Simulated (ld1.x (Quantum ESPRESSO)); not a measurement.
# A PAW potential for strontium, from input to tests

Aim: build the potential from the settings below, then test how well it stands in for the atom: other configurations, scattering, ghost states and the plane-wave cutoff that it needs.

Method: ld1.x (Quantum ESPRESSO) 7.5, PBE, scalar-relativistic.

## Step 1: The design

The settings as typed:

```json
{"element": "strontium (Sr, Z = 38)", "type": "PAW", "frozen core": "[Ar] 3d10", "valence charge": "10", "reference configuration": "4s2 4p6 4d0 5s2 5p0", "partial waves": "4s (bound): rcut 1.75, rcutus 2.40 bohr; 5s (bound): rcut 1.75, rcutus 2.40 bohr; 4p (bound): rcut 3.05, rcutus 3.25 bohr; 5p (bound, empty): rcut 3.05, rcutus 3.25 bohr; 4d (bound, empty): rcut 1.95, rcutus 2.30 bohr; 4d channel at 0.25 Ry: rcut 1.95, rcutus 2.30 bohr", "local potential": "all-electron potential smoothed inside 2.90 bohr (lloc = -1)", "core correction": "a·sin(br)/r model core inside 1.95 bohr", "augmentation charge": "PSQ, inside the norm-conserving radii"}
```

The nodes and maxima of the atom's own shells, from an earlier all-electron run, set the scale for the radii.

All-electron outer shells of the reference configuration (PBE, scalar-relativistic, ld1.x):

```tsv
shell	level (eV)	outermost node (bohr)	outermost maximum (bohr)
3p	-256.15	0.19	0.43
3d	-128.02	–	0.38
4s	-40.90	0.59	1.19
4p	-22.82	0.61	1.33
5s	-3.53	1.65	3.72
5p	-1.28	1.96	4.83
4d	-1.28	0.65	2.12
```

## Step 2: Generating the potential

Contents of Sr.in:

```
 &input
   title='Sr', zed=38., rel=1, dft='PBE', iswitch=3,
   config='[Kr] 4d0 5s2 5p0',
   nld=3, rlderiv=3.55, eminld=-5.0, emaxld=5.0, deld=0.02
 /
 &inputp
   pseudotype=3, lpaw=.true., tm=.true., lloc=-1, rcloc=2.90,
   nlcc=.true., rcore=1.95,
   which_augfun='PSQ', rmatch_augfun_nc=.true.,
   file_pseudopw='Sr.UPF', file_wfcaegen='ae.wfc', file_wfcncgen='nc.wfc', file_beta='beta', file_chi='chi', file_wfcusgen='us.wfc'
 /
6
4S  1  0   2.00   0.00  1.75  2.40  0.0
5S  2  0   2.00   0.00  1.75  2.40  0.0
4P  2  1   6.00   0.00  3.05  3.25  0.0
5P  3  1   0.00   0.00  3.05  3.25  0.0
4D  3  2   0.00   0.00  1.95  2.30  0.0
4D  3  2   0.00   0.25  1.95  2.30  0.0
 &test
   configts(1)='4s2 4p6 4d0 5s2 5p0'
 /
```

Command:

```console
ld1.x < Sr.in > Sr.out
```

What the program wrote to Sr.out (without the banner and most projector matrices):

```text
     Program LD1 v.7.5
     --------------------------- All-electron run ----------------------------

     Sr
     scalar relativistic calculation

     atomic number is 38.00
     dft =PBE   lsd =0 sic =0 latt =0  beta=0.20 tr2=1.0E-14
     Exchange-correlation= PBE
                           (   1   4   3   4   0   0   0)
     mesh =1221 r(mesh) = 100.72700 a.u. xmin = -7.00 dx = 0.01250
     1 Ry =  13.60569312 eV, c = 137.03599908

     n l     nl                  e(Ry)          e(Ha)          e(eV)
     1 0     1S 1( 2.00)     -1171.3786      -585.6893    -15937.4181
     2 0     2S 1( 2.00)      -158.6122       -79.3061     -2158.0285
     2 1     2P 1( 6.00)      -140.9331       -70.4665     -1917.4921
     3 0     3S 1( 2.00)       -24.5324       -12.2662      -333.7798
     3 1     3P 1( 6.00)       -18.8270        -9.4135      -256.1538
     4 0     4S 1( 2.00)        -3.0061        -1.5030       -40.9001
     4 1     4P 1( 6.00)        -1.6774        -0.8387       -22.8219
     3 2     3D 1(10.00)        -9.4090        -4.7045      -128.0157
     4 2     4D 1( 0.00)        -0.0942        -0.0471        -1.2814
     5 0     5S 1( 2.00)        -0.2592        -0.1296        -3.5260
     5 1     5P 1( 0.00)        -0.0944        -0.0472        -1.2843

     final scf error:  6.2E-15 reached in  32 iterations

     Etot =   -6358.990249 Ry,   -3179.495124 Ha,  -86518.469900 eV

     Ekin =    6521.055645 Ry,    3260.527822 Ha,   88723.481941 eV
     Encl =  -15314.343636 Ry,   -7657.171818 Ha, -208362.259894 eV
     Eh   =    2644.142363 Ry,    1322.071181 Ha,   35975.389561 eV
     Exc  =    -209.844620 Ry,    -104.922310 Ha,   -2855.081508 eV

     normalization and overlap integrals

     s(1S/1S) =  1.000000  <r> =   0.0392  <r2> =    0.0021  r(max) =   0.0257
     s(2S/2S) =  1.000000  <r> =   0.1725  <r2> =    0.0351  r(max) =   0.1459
     s(2P/2P) =  1.000000  <r> =   0.1504  <r2> =    0.0277  r(max) =   0.1165
     s(3S/3S) =  1.000000  <r> =   0.4920  <r2> =    0.2779  r(max) =   0.4382
     s(3P/3P) =  1.000000  <r> =   0.4985  <r2> =    0.2901  r(max) =   0.4328
     s(4S/4S) =  1.000000  <r> =   1.3570  <r2> =    2.0936  r(max) =   1.1911
     s(4P/4P) =  1.000000  <r> =   1.5674  <r2> =    2.8342  r(max) =   1.3330
     s(3D/3D) =  1.000000  <r> =   0.4983  <r2> =    0.3028  r(max) =   0.3772
     s(4D/4D) =  1.000000  <r> =   3.5366  <r2> =   16.3130  r(max) =   2.1168
     s(5S/5S) =  1.000000  <r> =   4.3329  <r2> =   21.4037  r(max) =   3.7151
     s(5P/5P) =  1.000000  <r> =   5.9219  <r2> =   40.4549  r(max) =   4.8303

     ------------------------ End of All-electron run ------------------------

     --------------------- Generating PAW atomic setup --------------------

      Generating local potential from pseudized AE potential:
      Matching radius rcloc =   2.9000

      Local pseudo, rcloc= 2.893 Estimated cut-off energy=     2.95 Ry

      Computing core charge for nlcc:

       r > 1.96 : true rho core
       r < 1.96 : rho core = a sin(br)/r    a=   0.02  b=   1.48

      Integrated core pseudo-charge :   0.03
      Wfc-us  4S rcutus= 2.429  Estimated cut-off energy=     9.48 Ry
      Wfc-us  5S rcutus= 2.429  Estimated cut-off energy=    19.43 Ry
      Wfc-us  4P rcutus= 3.279  Estimated cut-off energy=     8.22 Ry
      Wfc-us  5P rcutus= 3.279  Estimated cut-off energy=    15.52 Ry
      Wfc-us  4D rcutus= 2.310  Estimated cut-off energy=    20.87 Ry
      Wfc-us  4D rcutus= 2.310  Estimated cut-off energy=    21.75 Ry

     Required augmentation: PSQ   radius:    3.250000

     Q pseudized with Bessel functions
     Expected ecutrho=     102.7169 due to l1=  2   l2=  2

     Estimated PAW energy = -260.130977 Ryd

     The PAW screened D coefficients
     0.06994     0.82057     0.00000     0.00000     0.00000     0.00000
     0.82057     0.31990     0.00000     0.00000     0.00000     0.00000
     0.00000     0.00000    -1.34294     0.18671     0.00000     0.00000
     0.00000     0.00000     0.18671    -0.13703     0.00000     0.00000
     0.00000     0.00000     0.00000     0.00000    -0.17838    -0.17050
     0.00000     0.00000     0.00000     0.00000    -0.17050    -0.16163

     The PAW descreened D coefficients (US)
    -0.51247    -0.55431     0.00000     0.00000     0.00000     0.00000
    -0.55431    -1.09040     0.00000     0.00000     0.00000     0.00000
     0.00000     0.00000     1.58496    -0.52547     0.00000     0.00000
     0.00000     0.00000    -0.52547    -2.06294     0.00000     0.00000
     0.00000     0.00000     0.00000     0.00000    -0.02797    -0.01555
     0.00000     0.00000     0.00000     0.00000    -0.01555    -0.00200

     ------------------- End of pseudopotential generation -------------------

     [... the all-electron block is printed once more ...]


     Computing logarithmic derivative in   3.55617
     Computing logarithmic derivative in   3.55617
     Computing the partial wave expansion
     R is outside the sphere for l=    0 j= 0.00
     R is outside the sphere for l=    0 j= 0.00
     R is outside the sphere for l=    1 j= 0.00
     R is outside the sphere for l=    1 j= 0.00
     R is outside the sphere for l=    2 j= 0.00
     R is outside the sphere for l=    2 j= 0.00

     ---------------------- Testing the pseudopotential ----------------------

     Sr
     scalar relativistic calculation

     atomic number is 38.00   valence charge is 10.00
     dft = SLA  PW   PBX  PBC   lsd =0 sic =0 latt =0  beta=0.20 tr2=1.0E-14
     mesh =1221 r(mesh) = 100.72700 xmin = -7.00 dx = 0.01250

     n l     nl             e AE (Ry)        e PS (Ry)    De AE-PS (Ry)
     1 0     4S   1( 2.00)       -3.00610       -3.00600       -0.00010
     2 1     4P   1( 6.00)       -1.67738       -1.67730       -0.00009
     3 2     4D   1( 0.00)       -0.09418       -0.09415       -0.00003
     2 0     5S   1( 2.00)       -0.25916       -0.25915       -0.00001
     3 1     5P   1( 0.00)       -0.09440       -0.09440        0.00000

     eps = 8.9E-15  iter = 93

     Etot =   -6358.990249 Ry,   -3179.495124 Ha,  -86518.469900 eV
     Etotps =  -260.130977 Ry,    -130.065488 Ha,   -3539.262239 eV

     Ekin =      93.478800 Ry,      46.739400 Ha,    1271.843867 eV
     Encl =    -191.219531 Ry,     -95.609765 Ha,   -2601.674254 eV
     Ehrt =      47.454432 Ry,      23.727216 Ha,     645.650443 eV
     Ecxc =    -209.844678 Ry,    -104.922339 Ha,   -2855.082296 eV
     (Ecc =      -0.005582 Ry,      -0.002791 Ha,      -0.075951 eV)

     ---------------------- End of pseudopotential test ----------------------
```

It took 2 s on 1 thread of Neoverse-V1, shared host. (Generation and the later configuration tests together.)

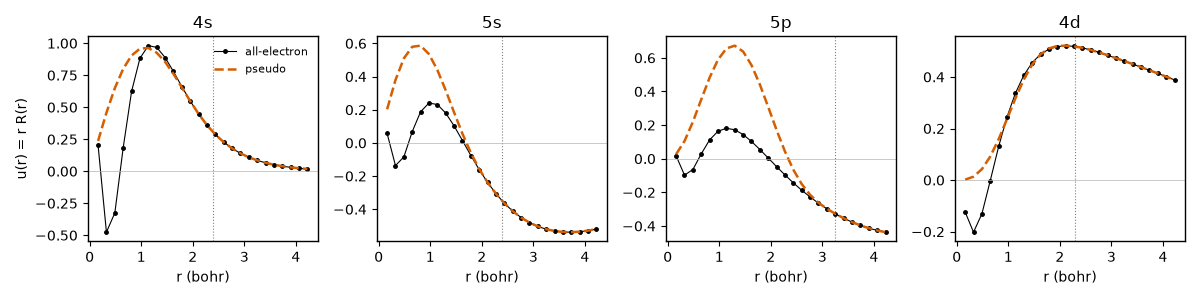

Bound waves of the atom and their pseudo partners (4s, 5s, 5p, 4d), with the matching radii dotted. The curves join 26 sampled radii, too few to resolve the innermost nodes.

## Step 3: Configuration tests

Contents of Sr.test.in:

```
 &input
   title='Sr', zed=38., rel=1, dft='PBE', iswitch=2,
   config='[Kr] 4d0 5s2 5p0'
 /
 &test
   file_pseudo='Sr.UPF', nconf=8,
   configts(1)='4s2 4p6 4d0 5s2 5p0',
   configts(2)='4s2 4p6 4d0 5s1 5p0',
   configts(3)='4s2 4p6 4d0 5s0 5p0',
   configts(4)='4s2 4p6 4d0 5s1.5 5p0',
   configts(5)='4s2 4p5 4d0 5s2 5p0',
   configts(6)='4s2 4p6 4d1 5s0 5p0',
   configts(7)='4s2 4p6 4d0 5s0 5p1',
   configts(8)='4s2 4p6 4d0 5s1 5p1'
 /
```

Command:

```console
ld1.x < Sr.test.in > Sr.test.out
```

Sr.test.out, the pseudopotential blocks:

```text
     ---------------------- Testing the pseudopotential ----------------------

     Sr
     scalar relativistic calculation

     atomic number is 38.00   valence charge is 10.00
     dft =SLA  PW   PBX  PBC   lsd =0 sic =0 latt =0  beta=0.20 tr2=1.0E-14
     mesh =1221 r(mesh) = 100.72700 xmin = -7.00 dx = 0.01250

     n l     nl             e AE (Ry)        e PS (Ry)    De AE-PS (Ry)
     1 0     4S   1( 2.00)       -3.00610       -3.00600       -0.00010
     2 1     4P   1( 6.00)       -1.67738       -1.67730       -0.00009
     3 2     4D   1( 0.00)       -0.09418       -0.09415       -0.00003
     2 0     5S   1( 2.00)       -0.25916       -0.25915       -0.00001
     3 1     5P   1( 0.00)       -0.09440       -0.09440        0.00000

     eps = 3.9E-15  iter = 93

     Etot =   -6358.990249 Ry,   -3179.495124 Ha,  -86518.469900 eV
     Etotps =  -260.130977 Ry,    -130.065488 Ha,   -3539.262239 eV

     Ekin =      93.478800 Ry,      46.739400 Ha,    1271.843867 eV
     Encl =    -191.219531 Ry,     -95.609765 Ha,   -2601.674254 eV
     Ehrt =      47.454432 Ry,      23.727216 Ha,     645.650443 eV
     Ecxc =    -209.844678 Ry,    -104.922339 Ha,   -2855.082296 eV
     (Ecc =      -0.005582 Ry,      -0.002791 Ha,      -0.075951 eV)

     ---------------------- End of pseudopotential test ----------------------
```

7 tests gave no usable energy difference (4s2 4p6 4d0 5s1 5p0; 4s2 4p6 4d0 5s0 5p0; 4s2 4p6 4d0 5s1.5 5p0; 4s2 4p5 4d0 5s2 5p0; others); the test run stopped with "negative rho".

## Step 4: Does it scatter like the atom?

Taken from the files of the generation run. The phase is arctan(r·u′/u) with u = r·R, unwrapped, with energies in Ry. A pole is an energy at which the radial function vanishes at the test radius. The pseudo phase is shifted by a multiple of π to meet the all-electron one at the reference energy. Levels narrower than the energy grid can be missing from the poles. Left out: s, p, where the overlap operator is not positive , so their phases aren't trusted. The last column is the largest difference on the grid between −1 and +1 Ry.

```tsv
channel	radius (bohr)	reference (Ry)	poles AE	poles PS	window around the reference with phases within 0.05 rad (Ry)	largest difference near zero (rad)
d	3.56	-0.09	0.29, 3.44	0.29, 3.46	the whole range	0.000
```

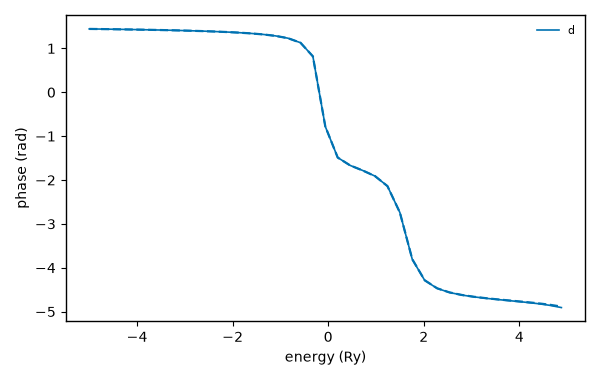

All-electron (solid) and pseudo (dashed) phases against energy.

## Step 5: Plane-wave convergence, by spherical Bessel functions

A separate test, outside the generator: the pseudo-atom's Hamiltonian at the reference potential is diagonalised in spherical Bessel functions j_l(qr) that vanish at 20 bohr, with q² up to the cutoff.

No cutoffs are read. The overlap operator is not positive in s, p (lowest eigenvalue -3.226), so the test is not defined there. The ghost test is not conclusive.

## Step 6: Outcome

```
                                                quantity                        value
                                                 cutoffs               not determined
                                            bound ghosts               not determined
                                     configuration tests  no usable energy difference
largest phase difference near zero energy, channels read                    0.000 rad
         lowest eigenvalue of the overlap (Bessel basis)                   -3.226 (s)
               density cutoff estimated by the generator                       103 Ry
```

**Reading.** The overlap operator is not positive definite in s, p, so a plane-wave run would break down once the basis is large enough. The test run broke off, so later configurations gave nothing; no test gave an energy difference. No cutoffs are read. Ghosts could not be judged. Near zero energy the phases of the channels with partial waves that could be evaluated agree within 0.001 rad. All of this concerns the isolated atom, not yet a solid.
